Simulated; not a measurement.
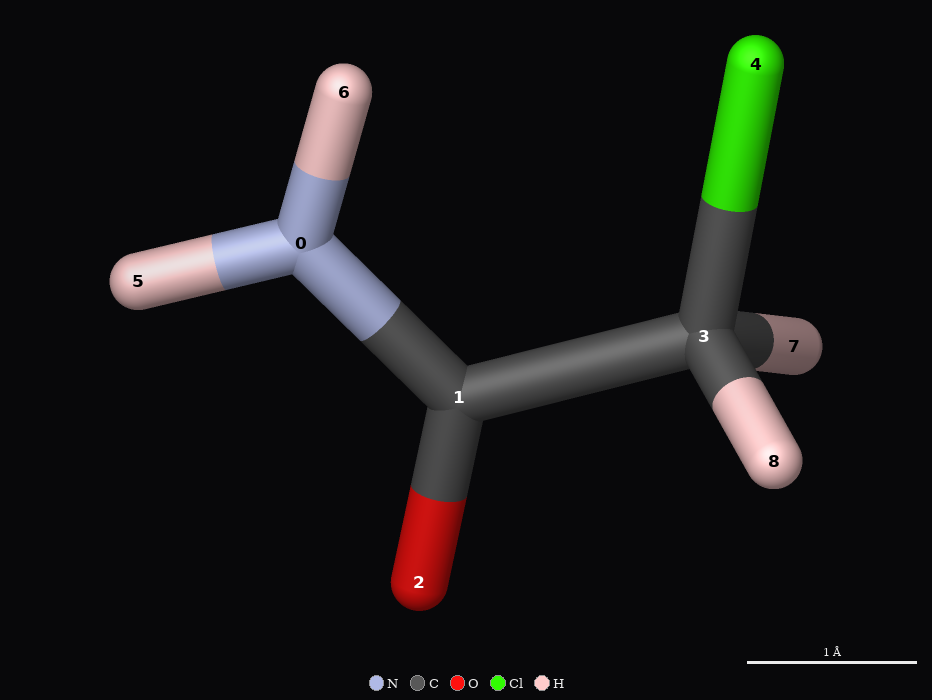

The picture shows the input geometry. Atoms are numbered from 0, in the order of the input.

The calculation was set up as follows.

```yaml
crystal:
  periodic: [false, false, false]
  atoms:
    - {symbol: N, position_ang: [-0.098821, 1.127375, 0.754327]}
    - {symbol: C, position_ang: [0.407616, -0.096011, 0.530692]}
    - {symbol: O, position_ang: [1.189715, -0.662695, 1.263125]}
    - {symbol: C, position_ang: [-0.032712, -0.821188, -0.729051]}
    - {symbol: Cl, position_ang: [-1.174003, 0.043571, -1.787537]}
    - {symbol: H, position_ang: [0.184834, 1.617629, 1.584214]}
    - {symbol: H, position_ang: [-0.744317, 1.548842, 0.110429]}
    - {symbol: H, position_ang: [-0.501237, -1.757057, -0.429797]}
    - {symbol: H, position_ang: [0.857324, -1.046765, -1.313599]}
basis:
  gaussian: {orbitals: "6-31G*"}
hamiltonian: {xc: {name: revPBE}, dispersion: d3bjatm}
md: {timestep: 0.5 fs, n_steps: 30, ensemble: nvt_nose_hoover, temperature: 1000, initial_velocities: maxwell_boltzmann, seed: 810}
```

Command:

```sh
dft run in.yaml --threads 2 --pin off --events-out ev --progress --plain --max-ram 4352MiB
```

Output (its end):

```
mean field -18194.36771766 eV, -668.6306810386 hartree, gradient 1.9e-5 eV, S^2 0.000000; 1 other end points of the search recorded, 0 dependent functions left out
the calculation of the forces begins
reference -18194.36774525 eV, -668.6306820526 hartree; 24, 24 occupied and 63, 63 virtual orbitals, 1048 factors
md step    30: t =    15.00 fs  T =   534.2 K  F+E_penalty+E_count = -18194.85407617 eV  E_kin = 0.483367 eV  conserved = -18194.37518243 eV  (51 SCF iters, 3 dispersion substeps)
Total energy: -18194.85410376 eV, -668.6485553981 hartree
Atom 0 at    -0.117205     1.197281     0.840132 Å, force     0.746409    -0.421630    -0.130758 eV/Å
Atom 1 at     0.446275    -0.086359     0.611151 Å, force    -4.222322     3.227859    -4.226289 eV/Å
Atom 2 at     1.196657    -0.725590     1.246854 Å, force     2.993047    -1.833185     3.088291 eV/Å
Atom 3 at    -0.040245    -0.748121    -0.747319 Å, force     1.616956    -2.314547     0.319344 eV/Å
Atom 4 at    -1.191310     0.005889    -1.828643 Å, force    -0.771389     1.020764    -0.672053 eV/Å
Atom 5 at     0.442199     1.782641     1.484950 Å, force    -0.617397    -0.157192    -0.334532 eV/Å
Atom 6 at    -0.662834     1.680272     0.073497 Å, force     0.967556    -0.773559     1.015520 eV/Å
Atom 7 at    -0.530684    -1.742943    -0.476941 Å, force     0.812309     0.881663    -0.105571 eV/Å
Atom 8 at     0.930953    -0.990888    -1.359738 Å, force    -1.525170     0.369827     1.046047 eV/Å
Dipole moment:    -0.019038     0.372520    -0.065033 e Å
```

The calculation finished and met its thresholds.

The run behind this (9 atoms in its input) needed 52 s on 2 threads of Arm Neoverse V1. The host was shared, so the time is rough. The program was a development build.
